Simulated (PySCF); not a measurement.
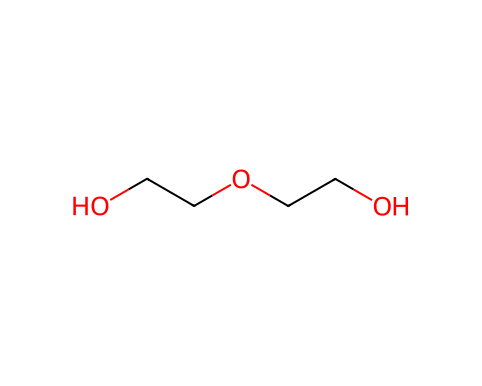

The drawing above gives the connectivity. The geometry was computed by an optimisation with PBE0-D3(BJ)/def2-SVP. No frequency run is at hand to confirm it as a minimum.

What does the molecule look like in three dimensions?

It has 17 atoms: 4 carbon, 10 hydrogen and 3 oxygen (C4H10O3). SMILES: `OCCOCCO`. It has no ring. Among its groups: alcohol, ether. Coordination: 3 O bent; 4 C tetrahedral.

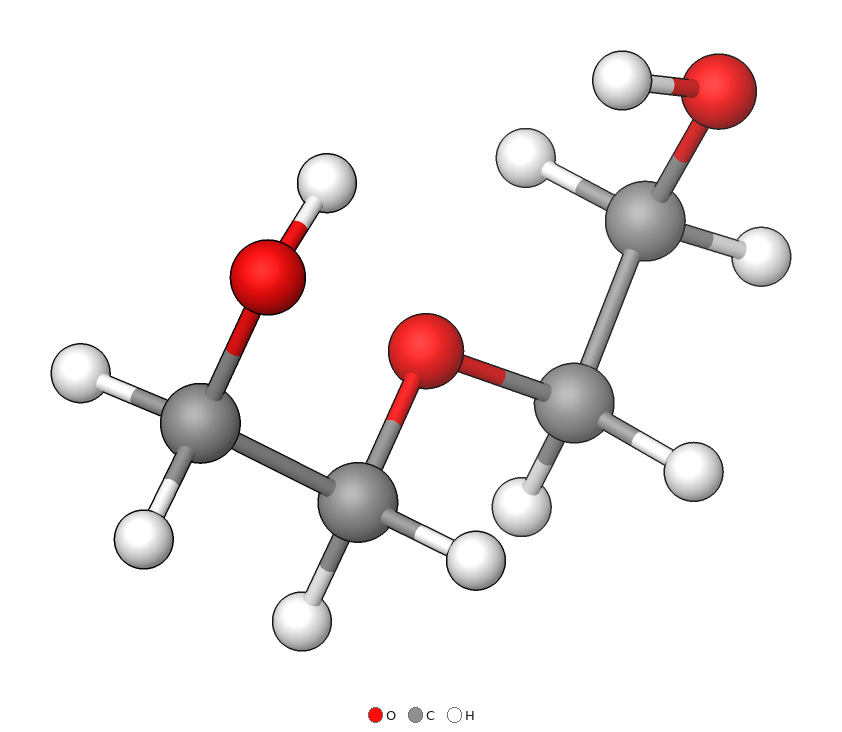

Run time: the PBE0-D3(BJ)/def2-SVP geometry optimisation behind this (17 atoms in its input) took 58 s (wall time) on one thread (processor not recorded).
